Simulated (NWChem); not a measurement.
Run report: H2O2, single-point calculation

System: H2O2.
Method: TPSS/def2-SVPD, RKS, dispersion D3(BJ) (NWChem 7.3.0).

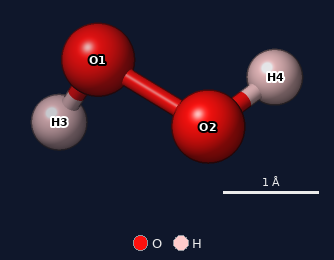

**Figure 1.** The structure (ball-and-stick view, seen at a tilt; atoms are numbered from 1 in the order of the input). Bond lengths as drawn: H–O 0.96 Å and O–O 1.43 Å.

**Input file**
```
start mol
memory total 2200 mb
charge 0

geometry noautosym nocenter noautoz
 O       -2.270790       3.761350      -1.674840
 O       -2.048870       3.294730      -0.346220
 H       -2.821670       3.053420      -2.030560
 H       -1.100310       3.118780      -0.367440
end

basis spherical bse
 * library def2-SVPD
end

dft
 xc xtpss03 ctpss03
 disp vdw 4
 grid fine
 convergence energy 1e-08
 maxiter 100
 mulliken
 noprint "final vectors analysis"
end

task dft energy
```

Run as:
```bash
nwchem mol.nw > mol.out
```

**What the program printed**
```
Northwest Computational Chemistry Package (NWChem) 7.3.0
             --------------------------------------------------------

           Job information
           ---------------

    nwchem branch   = 7.3.0
    use scalapack   = T
    input           = mol.nw
    prefix          = mol.
    data base       = ./mol.db
    status          = startup
    nproc           =        1

           Memory information
           ------------------

    heap     =     72089594 doubles =      550.0 Mbytes
    stack    =     72089599 doubles =      550.0 Mbytes
    global   =    144179200 doubles =     1100.0 Mbytes (distinct from heap & stack)
    total    =    288358393 doubles =     2200.0 Mbytes
    verify   = yes
    hardfail = no

           Directory information
           ---------------------

  0 permanent = .
  0 scratch   = .

                                NWChem Input Module
                                -------------------

 Scaling coordinates for geometry "geometry" by  1.889725989
 (inverse scale =  0.529177249)

                             Geometry "geometry" -> ""
                             -------------------------

 Output coordinates in angstroms (scale by  1.889725989 to convert to a.u.)

  No.       Tag          Charge          X              Y              Z
 ---- ---------------- ---------- -------------- -------------- --------------
    1 O                    8.0000    -2.27079000     3.76135000    -1.67484000
    2 O                    8.0000    -2.04887000     3.29473000    -0.34622000
    3 H                    1.0000    -2.82167000     3.05342000    -2.03056000
    4 H                    1.0000    -1.10031000     3.11878000    -0.36744000

      Atomic Mass
      -----------

      O                 15.994910
      H                  1.007825

 Effective nuclear repulsion energy (a.u.)      37.2831173671

            Nuclear Dipole moment (a.u.)
            ----------------------------
        X                 Y               Z
 ---------------- ---------------- ----------------
   -72.7152576433   118.3362287747   -35.0855597725

            XYZ format geometry
            -------------------
     4
 geometry
 O                    -2.27079000     3.76135000    -1.67484000
 O                    -2.04887000     3.29473000    -0.34622000
 H                    -2.82167000     3.05342000    -2.03056000
 H                    -1.10031000     3.11878000    -0.36744000

 ==============================================================================
                                internuclear distances
 ------------------------------------------------------------------------------
       center one      |      center two      | atomic units |  angstroms
 ------------------------------------------------------------------------------
    2 O                |   1 O                |     2.69391  |     1.42556
    3 H                |   1 O                |     1.82353  |     0.96497
    4 H                |   2 O                |     1.82354  |     0.96497
 ------------------------------------------------------------------------------
                         number of included internuclear distances:          3
 ==============================================================================

 ==============================================================================
                                 internuclear angles
 ------------------------------------------------------------------------------
        center 1       |       center 2       |       center 3       |  degrees
 ------------------------------------------------------------------------------
    2 O                |   1 O                |   3 H                |   101.09
    1 O                |   2 O                |   4 H                |   101.08
 ------------------------------------------------------------------------------
                            number of included internuclear angles:          2
 ==============================================================================

 Summary of "ao basis" -> "" (spherical)
 ------------------------------------------------------------------------------
       Tag                 Description            Shells   Functions and Types
 ---------------- ------------------------------  ------  ---------------------
 *                         def2-SVPD                  on all atoms

                                 NWChem DFT Module
                                 -----------------

                      Basis "ao basis" -> "ao basis" (spherical)
                      -----
  [basis functions not shown]

 Summary of "ao basis" -> "ao basis" (spherical)
 ------------------------------------------------------------------------------
       Tag                 Description            Shells   Functions and Types
 ---------------- ------------------------------  ------  ---------------------
 O                         def2-SVPD                 9       23   4s3p2d
 H                         def2-SVPD                 4        8   2s2p

 Summary of "ao basis" -> "ao basis" (spherical)
 ------------------------------------------------------------------------------
       Tag                 Description            Shells   Functions and Types
 ---------------- ------------------------------  ------  ---------------------
 O                         def2-SVPD                 9       23   4s3p2d
 H                         def2-SVPD                 4        8   2s2p

  Caching 1-el integrals
  itol2e modified to match energy
  convergence criterion.
  tol_rho modified to match energy
  convergence criterion.

            General Information
            -------------------
          SCF calculation type: DFT
          Wavefunction type:  closed shell.
          No. of atoms     :     4
          No. of electrons :    18
           Alpha electrons :     9
            Beta electrons :     9
          Charge           :     0
          Spin multiplicity:     1
          Use of symmetry is: off; symmetry adaption is: off
          Maximum number of iterations: 100
          AO basis - number of functions:    62
                     number of shells:    26
          Convergence on energy requested:  1.00D-08
          Convergence on density requested:  1.00D-05
          Convergence on gradient requested:  5.00D-04

              XC Information
              --------------
                  TPSS metaGGA Exchange Functional  1.000
             TPSS03 metaGGA Correlation Functional  1.000

             Grid Information
             ----------------
          Grid used for XC integration:  fine
          Radial quadrature: Mura-Knowles
          Angular quadrature: Lebedev.
          Tag              B.-S. Rad. Rad. Pts. Rad. Cut. Ang. Pts.
          ---              ---------- --------- --------- ---------
          O                   0.60       70           9.0       590
          H                   0.35       60           9.0       590
          Grid pruning is: on
          Number of quadrature shells:   260
          Spatial weights used:  Erf1

          Convergence Information
          -----------------------
          Convergence aids based upon iterative change in
          total energy or number of iterations.
          Levelshifting, if invoked, occurs when the
          HOMO/LUMO gap drops below (HL_TOL):  1.00D-02
          DIIS, if invoked, will attempt to extrapolate
          using up to (NFOCK): 10 stored Fock matrices.

                    Damping( 0%)  Levelshifting(0.5)       DIIS
                  --------------- ------------------- ---------------
          dE  on:    start            ASAP                start
          dE off:    2 iters        100 iters           100 iters

      Screening Tolerance Information
      -------------------------------
          Density screening/tol_rho:  1.00D-11
          AO Gaussian exp screening on grid/accAOfunc:  18
          CD Gaussian exp screening on grid/accCDfunc:  20
          XC Gaussian exp screening on grid/accXCfunc:  20
          Schwarz screening/accCoul:  1.00D-09

      Dispersion Parameters
      ---------------------

           DFT-D3BJ Model
          s6 scale factor  :        1.000000000000
          s8 scale factor  :        1.943500000000
          a1 parameter     :        0.453500000000
          a2 parameter     :        4.475200000000
              vdW contrib  :       -0.000982092264

      Superposition of Atomic Density Guess
      -------------------------------------

 Sum of atomic energies:        -150.38712221

      Non-variational initial energy
      ------------------------------

 Total energy =    -150.644935
 1-e energy   =    -280.666267
 2-e energy   =      92.738214
 HOMO         =      -0.361034
 LUMO         =      -0.001718

   Time after variat. SCF:      0.1

     ---------------------------------------------
      Total Density - Mulliken Population Analysis
     ---------------------------------------------

    Atom       Charge   Shell Charges
 -----------   ------   -------------------------------------------------------
    1 O    8     8.37   1.99  1.11  0.64  0.03  2.78  1.68  0.10  0.01  0.01
    2 O    8     8.37   1.99  1.11  0.64  0.03  2.78  1.68  0.10  0.01  0.01
    3 H    1     0.63   0.58  0.02  0.05 -0.02
    4 H    1     0.63   0.58  0.02  0.05 -0.02
   Time prior to 1st pass:      0.1

 Grid_pts file          = ./mol.gridpts.0
 Record size in doubles =  12289        No. of grid_pts per rec  =   3070
 Max. records in memory =     56        Max. recs in file   = *********

           Memory utilization after 1st SCF pass:
           Heap Space remaining (MW):       37.84            37844738
          Stack Space remaining (MW):       72.09            72089124

   convergence    iter        energy       DeltaE   RMS-Dens  Diis-err    time
 ---------------- ----- ----------------- --------- --------- ---------  ------
 d= 0,ls=0.0,diis     1   -151.4306158236 -1.89D+02  1.10D-02  2.85D-01     0.4
 d= 0,ls=0.0,diis     2   -151.4567096989 -2.61D-02  3.45D-03  5.79D-02     0.7
 d= 0,ls=0.0,diis     3   -151.4618180794 -5.11D-03  1.12D-03  7.81D-03     1.1
 d= 0,ls=0.0,diis     4   -151.4623820206 -5.64D-04  3.91D-04  1.96D-03     1.4
 d= 0,ls=0.0,diis     5   -151.4625744315 -1.92D-04  3.57D-05  1.26D-05     1.7
  Resetting Diis
 d= 0,ls=0.0,diis     6   -151.4625757370 -1.31D-06  3.73D-06  1.27D-07     2.0
 d= 0,ls=0.0,diis     7   -151.4625757493 -1.23D-08  1.21D-06  2.91D-09     2.3
 d= 0,ls=0.0,diis     8   -151.4625757494 -7.45D-11  6.04D-07  2.24D-09     2.7

         Total DFT energy =     -151.462575749403
      One electron energy =     -281.909177434206
           Coulomb energy =      111.006941118186
    Exchange-Corr. energy =      -17.842474708218
 Nuclear repulsion energy =       37.283117367100

    Dispersion correction =       -0.000982092264

 Numeric. integr. density =       18.000000023525

     Total iterative time =      2.6s

     ---------------------------------------------
      Total Density - Mulliken Population Analysis
     ---------------------------------------------

    Atom       Charge   Shell Charges
 -----------   ------   -------------------------------------------------------
    1 O    8     8.26   1.99  1.13  0.64  0.08  2.78  1.47  0.11  0.02  0.03
    2 O    8     8.26   1.99  1.13  0.64  0.08  2.78  1.47  0.11  0.02  0.03
    3 H    1     0.74   0.72 -0.03  0.06 -0.01
    4 H    1     0.74   0.72 -0.03  0.06 -0.01

     -------------------------------------------
      Total Density - Lowdin Population Analysis
     -------------------------------------------

    Atom       Charge   Shell Charges
 -----------   ------   -------------------------------------------------------
    1 O    8     7.99   1.97  0.85  0.44  0.10  2.59  1.50  0.17  0.03  0.33
    2 O    8     7.99   1.97  0.85  0.44  0.10  2.59  1.50  0.17  0.03  0.33
    3 H    1     1.01   0.51  0.12  0.16  0.23
    4 H    1     1.01   0.51  0.12  0.16  0.23

 center of mass
 --------------
 x =  -4.05921438 y =   6.61752622 z =  -1.93073574

 moments of inertia (a.u.)
 ------------------
          63.180455347667           3.349971306680         -13.318582644436
           3.349971306680          62.638187586586          16.946109064614
         -13.318582644436          16.946109064614          14.554877062260

     Multipole analysis of the density
     ---------------------------------

     L   x y z        total         alpha         beta         nuclear
     -   - - -        -----         -----         ----         -------
     0   0 0 0     -0.000000     -9.000000     -9.000000     18.000000

     1   1 0 0      0.258453     36.486855     36.486855    -72.715258
     1   0 1 0     -0.574439    -59.455334    -59.455334    118.336229
     1   0 0 1     -0.244975     17.420292     17.420292    -35.085560

     2   2 0 0     -9.163089   -154.579365   -154.579365    299.995641
     2   1 1 0      4.085895    241.984622    241.984622   -479.883350
     2   1 0 1      2.349879    -74.235986    -74.235986    150.821850
     2   0 2 0    -16.821557   -399.574734   -399.574734    782.327911
     2   0 1 1      0.235701    119.514607    119.514607   -238.793513
     2   0 0 2     -7.770485    -53.269214    -53.269214     98.767942

 Task  times  cpu:        2.6s     wall:        2.6s
 Total times  cpu:        2.7s     wall:        2.7s
```

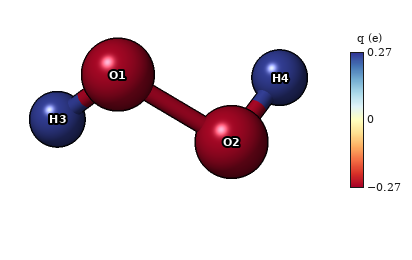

**Figure 2.** Mulliken charges, as the colour of each atom (ball-and-stick view, seen at a tilt; atoms are numbered from 1 in the order of the input). By element: O −0.26 and H +0.26 e.

**Results in brief**

```json
{"quantity": "outcome", "value": "converged"}
{"quantity": "total energy", "value": "−151.462576 hartree"}
{"quantity": "dispersion energy", "value": "−0.000982 hartree"}
{"quantity": "basis functions", "value": "62"}
{"quantity": "dipole moment", "value": "1.72 D"}
{"quantity": "hardware", "value": "1 thread of AMD EPYC (Zen 4), 64 GiB of memory available, shared host"}
{"quantity": "wall time", "value": "3.3 s"}
{"quantity": "peak memory", "value": "0.11 GiB"}
```
